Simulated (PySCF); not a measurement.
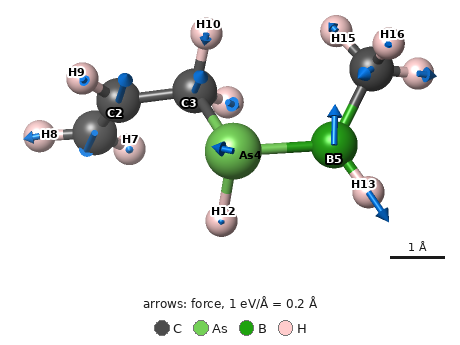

Starting geometry of C4H10AsB with the computed forces as blue arrows. A ball-and-stick model, seen at a tilt.

The start comes from GFN2-xTB. Its atoms were then displaced at random by about 0.03 Å.

Theory: PySCF 2.14.0, density-fitted response routines, PBE0-D3(BJ)/def2-SVP geometry optimisation, gas phase. 

Is this structure relaxed? If not, where do the atoms go?

Answer. It isn't relaxed: the largest force vector, on a C atom, is 5.81 eV/Å. The final displacements have little in common with the starting forces (cosine between the two patterns 0.17). The energy falls by 21.1 kcal/mol in 17 geometry steps. The largest move after the best rigid fit is that of an H atom, 0.43 Å. By element the largest moves are H 0.43 Å, As 0.19 Å, B 0.16 Å, C 0.15 Å. Near-neighbour distances that change, for instance: As–C 2.124 → 1.992 Å, B–H 1.099 → 1.212 Å, As–B 1.916 → 1.997 Å, C–C 1.261 → 1.335 Å. Among the angles between lasting bonds that change: C–As–H 91.6° → 98.8°, B–C–H 113.4° → 107.5°, H–C–H 112.7° → 117.1°. Among other motions, groups turn about B–C by about 30°.

The PBE0-D3(BJ)/def2-SVP geometry optimisation behind this (16 atoms in its input) took 3.5 min (wall time) on one thread of Arm Neoverse V1, with a peak memory of 0.57 GiB. The host was shared with other jobs.
